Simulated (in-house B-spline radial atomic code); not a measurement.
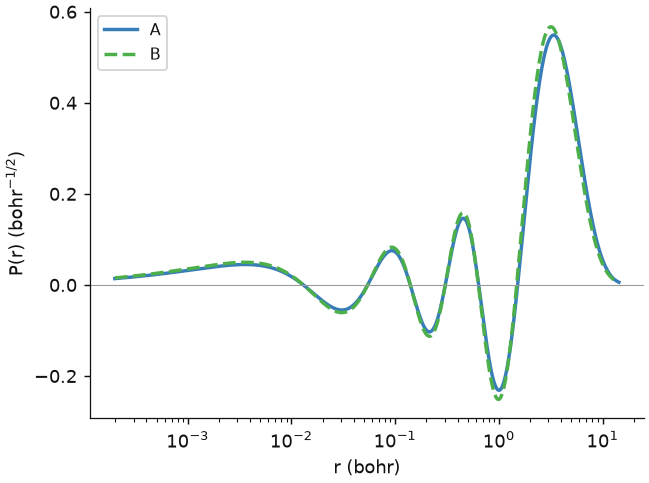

The neutral mendelevium atom in [Rn] 5f13 7s2 (high spin) was computed by two methods: Hartree-Fock; exchange-only LDA. Both runs are scalar-relativistic, spin-polarised and spherical. Computed with an in-house B-spline radial code.

The plot shows P(r) = r R(r) of the 7s down orbital in both runs.

Which curve belongs to which run?

A is Hartree-Fock (⟨r⟩ = 4.12 bohr, eigenvalue −5.55 eV); B is exchange-only LDA (⟨r⟩ = 3.89 bohr, eigenvalue −3.38 eV).

Timing: of two timed runs behind this, the shorter took 0.33 s of wall time and the longer 0.74 s, on one thread (processor not recorded).
